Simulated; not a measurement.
# AlBiS3 (element-swapped structure): how the settings move a single-point run, part 2 of 2

Question: which choices in the input matter for AlBiS3 (element-swapped structure)?

Reference level DFT PBE, plane waves, PAW, scalar-relativistic, no spin polarisation.

## (6) Changing settings: mp_grid.shift [0.5, 0.5, 0.5], chi_scale 0.0, xc revpbe

input.yaml reads:

```yaml
crystal:
  lattice:
    - [3.133314, 5.427053, 0.0]
    - [-3.133314, 5.427053, 0.0]
    - [0.0, -3.618035, 5.204586]
  atoms:
    - { symbol: Bi, position: [0.0, 0.0, 0.0] }
    - { symbol: Bi, position: [0.5, 0.5, 0.5] }
    - { symbol: S, position: [0.4907, 0.4354, 0.8743] }
    - { symbol: S, position: [0.9482, 0.4907, 0.8743] }
    - { symbol: S, position: [0.4354, 0.9482, 0.8743] }
    - { symbol: S, position: [0.4482, 0.9354, 0.3743] }
    - { symbol: S, position: [0.9354, 0.9907, 0.3743] }
    - { symbol: S, position: [0.9907, 0.4482, 0.3743] }
    - { symbol: Al, position: [0.2222, 0.2222, 0.6666] }
    - { symbol: Al, position: [0.7222, 0.7222, 0.1666] }
  symmetry: { tolerance: 0.0003 }
kpoints:
  mp_grid: { grid: [4, 4, 4], shift: [0.5, 0.5, 0.5] }
magnetization:
  spin_polarized: false
scf:
  occupations: { method: fermi_dirac }
  initial_density: { chi_scale: 0.0 }
hamiltonian:
  pseudopotentials: { kind: paw }
  xc: revpbe
basis:
  ecutwfc: 420
output:
  forces: true
  stress: true
  eigenvalues: true
  write_density: true
  write_potential: true
  elf: true
  volumetric_format: npy
```

The run is started by

```bash
> dft run input.yaml --threads 1 --pin off --max-ram 2560MiB --backend cpu --events-out ev --progress --plain --runs-dir out
```

Log:

```text
Warning: crystal.lattice misses the space group found at crystal.symmetry.tolerance 3.0e-4 in a digit that the deck types, which is why this is a warning: making the lattice exact moves one of its numbers by a whole unit of that number's last typed decimal, or more. The operation that it misses by the most changes a squared length by the fraction 1.93e-6. The run uses the lattice that is a stretch of the typed one, with no rotation, onto the one that keeps every operation to a double's rounding (on a very oblique basis the stretch itself rounds by more); the deck's lattice vector that moved farthest moved by 3.49e-6 Å. To run the lattice as typed, set crystal.symmetry.tolerance under 1.93e-6, the least fraction by which an operation that the lattice misses changes a squared length (the same key also sets how far an atom may lie from its image, so lowering it can lose operations that the atoms keep only within it), or set crystal.symmetry.detect: false (a key that needs symmetry detection or time reversal refuses this as the deck is read). crystal.lattice made exact, in Å and degrees: [[3.133312255228669, 5.4270560220342725, -1.7379088147927635e-7], [-3.133312255228669, 5.4270560220342725, -1.7379088147927635e-7], [0.0, -3.618037181356135, 5.204586115860596]]. Pasted over the deck's crystal.lattice, beside positions in fractional coordinates, it runs the same cell (given as lengths and angles, that cell in the form's own orientation, a rigid turn of the misfit's size from the one run here, for which a checkpoint.post_process_only pass over this run's state can be refused: where this run relaxes nothing, give such a pass this deck's own crystal.lattice, as typed; behind a relaxation, as crystal.lattice, the state's own cell, identity.cell in its checkpoint.json), and a matrix so pasted ends this notice, except on a very skew basis of the lattice, where the rounding of the pasted numbers themselves can read as a misfit: the cell is then moved again, and that move is told again. The lattice as run is in this notice's lattice.as_run_ang field (Run.prep()["deck_notices"] in Python, the deck_notice line of an events file, deck_notices of dft run --dry-run=json, or deck_notices in record.json in the deck's checkpoint.write directory).
Warning: crystal.symmetry: narrowed to the stabiliser of the k-point mesh — unitary ops 6 → 2; excluded 4 operations that carry a point of the 4×4×4 mesh (shift [0.5, 0.5, 0.5]) off the mesh (the run samples exactly the mesh kpoints.mp_grid names, as under crystal.symmetry.detect: false, and its converged state has the mesh's symmetry, not the crystal's; ε∞, the Born charges and the force constants of a linear response (`dielectric:` by the response, `phonons.method: dfpt`) are averaged over those of the crystal's operations that the state keeps within a tolerance, where `mesh_tensors`, `unaveraged_element` or `gamma_mean_max_change_ev_ang2` stands beside them; a row that `dielectric.field_direction` solves alone is averaged likewise, with nothing beside; a Γ-centred mesh of equal divisions is mapped onto itself by every operation and keeps the whole group, as does a half-shifted one under kpoints.further_shifts: images)
Warning: RAYON_NUM_THREADS=1 ignored (pool sized by the plan → 1); use --threads N
Engine: dft, aarch64-unknown-linux-gnu
Pseudopotentials: kind: paw
Pseudopotential: Bi, paw, valence charge 15, recommended cutoff 420 eV (normal), Bi.paw
Pseudopotential: S, paw, valence charge 6, recommended cutoff 420 eV (normal), S.paw
Pseudopotential: Al, paw, valence charge 3, recommended cutoff 420 eV (normal), Al.paw
Functional definition: revPBE
  parameter kappa = 1.245
  parameter beta = 0.06672455060314922
  exchange = pbe_x(kappa = kappa, mu = beta*pi^2/3)
  correlation = pbe_c(beta = beta)
Crystal: 10 atoms, lattice volume = 177.004 Å³
Basis set: ecut = 420 eV, 3491 PW (Γ), exchange–correlation on 90×90×90 points (8 copies of the dense FFT grid, shifted against one another)
Bands: 46, of which v1, the nominal top of the filled ones, is band 36 counted from 1 (35 counted from 0)
Symmetry: 2 space group operations
k-points: 20 of 64 (time reversal used)
Non-local potential: Bi, projectors of the file, l = 0: 2, l = 1: 2, l = 2: 2, l = 3: 2
Non-local potential: S, projectors of the file, l = 0: 2, l = 1: 2, l = 2: 2
Non-local potential: Al, projectors of the file, l = 0: 2, l = 1: 2, l = 2: 1
PAW form: soft (Blöchl's): semilocal exchange-correlation on the pseudo side does not see the compensation charge
PAW frozen core: Bi, regenerated for the run's functional, and the local potential with it (the file was generated under x = pbe(κ = 0.804, μ = 0.2195149727645171), c = pbe(β = 0.06672455060314922))
PAW frozen core: S, regenerated for the run's functional, and the local potential with it (the file was generated under x = pbe(κ = 0.804, μ = 0.2195149727645171), c = pbe(β = 0.06672455060314922))
PAW frozen core: Al, regenerated for the run's functional, and the local potential with it (the file was generated under x = pbe(κ = 0.804, μ = 0.2195149727645171), c = pbe(β = 0.06672455060314922))
PAW one-centre angular grid: Bi, 590 points (default); XC on 64 Gauss nodes
PAW one-centre angular grid: S, 110 points (default); XC on 64 Gauss nodes
PAW one-centre angular grid: Al, 110 points (default); XC on 64 Gauss nodes
Initial density: superposition of atomic densities (chi_scale 0, normalization cell)
Initial wavefunctions: pseudopotential atomic-orbital guess
Functional: x = revpbe(κ = 1.245, μ = 0.2195149727645171), c = pbe(β = 0.06672455060314922)
SCF iter   1: F=—  HF=-31327.412878 eV  |F-HF|=—  |Δ(HF+E_count)|=         —  Δρ=5.45e-2  dr2=1.05e1  ethr=3.10e-3  ⟨swp⟩=8.7  Hψ=4440  notcnv=0
preconditioner: auto → Resta (q_TF=auto, 2.348 Å⁻¹)  ε∞=3.7  [insulator: Δε(μ)=1.760 eV  Ē_g=14.403 eV  σ=0.100 eV  W_gap=1.00  n_scr=44 (ndim 8)  ℏωp=23.7 eV  f_vac=0.000  D(μ)=0.00/eV (n_scr^D=0)  ε∞_Penn≈3.7]
SCF iter   2: F=—  HF=-31324.479939 eV  |F-HF|=—  |Δ(HF+E_count)|=    2.93e0  Δρ=2.40e-2  dr2=1.62e0  ethr=3.10e-3  ⟨swp⟩=3.0  Hψ=1867  notcnv=0  defer=42
SCF iter   3: F=—  HF=-31324.040433 eV  |F-HF|=—  |Δ(HF+E_count)|=   4.40e-1  Δρ=6.35e-3  dr2=5.32e-2  ethr=2.25e-3  ⟨swp⟩=3.0  Hψ=1440  notcnv=0  defer=41
SCF iter   4: F=—  HF=-31324.044911 eV  |F-HF|=—  |Δ(HF+E_count)|=   4.48e-3  Δρ=1.11e-3  dr2=2.98e-3  ethr=7.40e-5  ⟨swp⟩=3.5  Hψ=1666  notcnv=0  defer=23
SCF iter   5: F=—  HF=-31324.046197 eV  |F-HF|=—  |Δ(HF+E_count)|=   1.29e-3  Δρ=2.88e-4  dr2=1.97e-4  ethr=4.14e-6  ⟨swp⟩=2.4  Hψ=1640  notcnv=0  defer=23
SCF iter   6: F=—  HF=-31324.046301 eV  |F-HF|=—  |Δ(HF+E_count)|=   1.04e-4  Δρ=8.06e-5  dr2=1.46e-5  ethr=2.73e-7  ⟨swp⟩=2.0  Hψ=1614  notcnv=0  defer=23
SCF iter   7: F=—  HF=-31324.046412 eV  |F-HF|=—  |Δ(HF+E_count)|=   1.11e-4  Δρ=1.63e-5  dr2=7.21e-7  ethr=2.03e-8  ⟨swp⟩=2.0  Hψ=1648  notcnv=0  defer=23
SCF iter   8: F=-31324.046413 eV  HF=-31324.046413 eV  |F-HF|=2.78e-9  |Δ(HF+E_count)|=   6.35e-7  Δρ=2.89e-6  dr2=2.32e-8  ethr=1.39e-10  ⟨swp⟩=17.9  Hψ=8040  notcnv=0
SCF 1 converged in 8 iterations: F = -31324.046413 eV  dr2 = 2.32e-8
SCF converged after 8 iterations
Free energy (F): -31324.046413 eV
Harris-Foulkes:  -31324.046413 eV  (|F-HF|=2.78e-9)
Internal energy: -31324.040955 eV  (E = F + TS)
E sigma→0 (E₀):  -31324.043684 eV
Entropy (-TS):   -0.005458 eV (-0.546 meV/atom)
Fermi energy:    10.945896 eV
--- Per-component energies (eV) ---
  E_band       = -42.482188
  E_kinetic    = 1329.779122
  E_local      = -3539.093633  (includes V_loc(G=0)·N_el)
  E_nonlocal   = 1316.548047
  E_hartree    = 1176.227336
  E_xc         = -982.787967
  E_vxc        = -892.769662  (∫ρ·V_xc dr)
  E_paw        = -25905.004821  (= ΣΔE_a)
  E_vpaw       = -609.396972  (= ΣTr[D̂ρ^β])
  E_aug_tail   = -0.000826  (compensation charges beyond the density's cutoff)
  E_ewald      = -4719.596514
  E_core_change = -0.111698  (= ΣΔE_core)
  E_smearing   = -0.005458  (= −TS)
  E_closure    = -0.000000  (closes the sum)
  Σ components = -31324.046413   (vs F -31324.046413, Δ=0.00e0)
--- Forces (eV/Å), atoms counted from 1 ---
  atom   1  Bi    -0.00144288    -0.00060622    -0.63215205
  atom   2  Bi     0.00144288    -0.00060622    -0.63215205
  atom   3  S      0.67722667     0.60774355     0.59388230
  atom   4  S     -0.85795972     0.28629313     0.59030952
  atom   5  S      0.19260758    -0.89378651     0.59424463
  atom   6  S     -0.19260758    -0.89378651     0.59424463
  atom   7  S     -0.67722667     0.60774355     0.59388230
  atom   8  S      0.85795972     0.28629313     0.59030952
  atom   9  Al    -0.00322302     0.00035660    -1.14633861
  atom  10  Al     0.00322302     0.00035660    -1.14633861
  max |Σ_I F_I| component: 1.08e-4 eV/Å
--- Stress (GPa, compression-positive) ---
       23.814172       0.000000       0.000000
        0.000000      23.785682       0.018207
        0.000000       0.018217      23.522118
  P = ⅓ Tr σ = 23.7073 GPa (237.073 kbar)
--- Band table (eV; the first three rows and the last of 20) ---
  k-point 0: bands = ["-12.9605", "-12.9583", "-12.9495", "-12.9479", "-12.9411", "-12.9380", "-12.9331", "-12.9249", "-12.9238", "-12.9213", "-5.3041", "-3.3840", "-2.5338", "-2.4368", "-1.9330", "-1.5220", "-0.4612", "0.4110", "1.8833", "4.1245", "4.2648", "4.5684", "4.5950", "5.0421", "5.8175", "7.4770", "7.5534", "7.9369", "8.0820", "8.6323", "8.7318", "8.8262", "9.0904", "9.7127", "9.8474", "10.5220", "12.4394", "13.1746", "13.2726", "13.4792", "13.5399", "14.2703", "14.3042", "15.0952", "15.4100", "15.8430"]
  k-point 1: bands = ["-12.9560", "-12.9539", "-12.9532", "-12.9516", "-12.9351", "-12.9325", "-12.9304", "-12.9289", "-12.9275", "-12.9272", "-4.6498", "-4.3431", "-2.4016", "-2.3590", "-2.1263", "-1.8438", "-0.2195", "-0.0625", "3.1526", "3.5932", "5.2162", "5.3804", "5.5760", "5.8322", "6.2593", "6.4500", "6.9611", "7.2688", "7.4000", "7.6299", "8.7819", "8.9149", "9.1647", "9.2563", "9.6782", "9.9311", "11.2865", "11.4039", "13.4687", "13.6007", "13.8023", "13.8532", "14.1931", "14.4696", "16.6680", "16.7374"]
  k-point 2: bands = ["-12.9588", "-12.9571", "-12.9508", "-12.9489", "-12.9393", "-12.9359", "-12.9319", "-12.9269", "-12.9248", "-12.9233", "-5.1334", "-3.7031", "-2.6274", "-2.2095", "-1.9618", "-1.7349", "-0.3886", "0.2267", "2.2317", "4.1623", "4.5279", "4.8693", "4.8950", "5.2739", "6.2915", "6.8338", "7.5034", "7.5812", "7.8343", "8.2398", "8.6359", "8.8114", "9.1839", "9.5655", "9.7090", "10.2855", "12.0822", "12.5399", "13.3512", "13.5809", "13.6291", "13.7896", "14.3469", "14.8862", "15.8770", "16.0867"]
  k-point 19: bands = ["-12.9561", "-12.9557", "-12.9518", "-12.9507", "-12.9365", "-12.9359", "-12.9299", "-12.9280", "-12.9263", "-12.9254", "-4.4297", "-4.2161", "-3.0171", "-2.6835", "-2.0476", "-1.8603", "0.1307", "0.2064", "3.3430", "3.7839", "4.9913", "5.1337", "5.6939", "5.8193", "6.3057", "6.4726", "7.2580", "7.3661", "7.7218", "7.9913", "8.2876", "8.4187", "8.8974", "9.0785", "9.4134", "9.5742", "11.6816", "11.9318", "12.5570", "12.8685", "13.7603", "13.9962", "15.0807", "15.2589", "16.4249", "16.8377"]
```

Run time: 39 s. Hardware: 1 thread of Arm Neoverse N1, shared host; peak memory 0.42 GiB.

Total energies don't compare across a change of functional; the pressure goes from 21.9 to 23.7 GPa, the gap on the mesh goes from 0.46 to 0.68 eV and the largest force goes from 1.12 to 1.15 eV/Å. The k-point mesh changed too.

## (7) All runs together

The summary covers parts 1 to 2.

| run | ending | energy change | pressure (GPa) | gap (eV) | force (eV/Å) | cycles | time |
| --- | --- | --- | --- | --- | --- | --- | --- |
| reference | converged | 0 | 21.9 | 0.46 | 1.12 | 7 | 15 s |
| 1: preconditioner none | converged | 0.0 meV/atom | 21.9 | 0.46 | 1.12 | 7 | 15 s |
| 2: xc lda | converged | not comparable | 15.4 | 0.33 | 1.07 | 6 | 13 s |
| 3: occupations.width 0.025 | converged | -0.3 meV/atom (σ→0) | 21.9 | 0.46 | 1.12 | 7 | 14 s |
| 4: mp_grid.shift [0.5, 0.5, 0.5], chi_scale 0.0, xc revpbe | converged | not comparable | 23.7 | 0.68 | 1.15 | 8 | 39 s |

Times don't compare one to one where runs were asked for different outputs or read a saved state (see the inputs); cycles may leave out searches for a lower state.

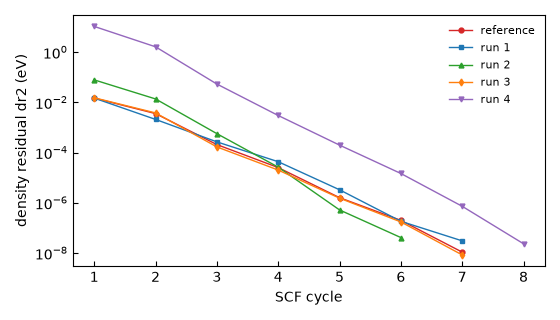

Residual by cycle in the longest SCF loop of each run; runs are numbered as in the table.

What this shows: The pressure spans 15.4 to 23.7 GPa over the reference and the converged variants. The gap spans 0.33 to 0.68 eV over the reference and the converged variants (gaps read on unlike meshes, which can miss the band edges). The structure is not at rest: the sound run finds 22 GPa, so these are no properties of the relaxed crystal.  The gap of the reference lacks spin-orbit coupling, though the cell holds Bi.

The reference is no final answer either: spin-orbit coupling, which can shrink the gap with elements this heavy, is left out; the structure is made up and not relaxed.
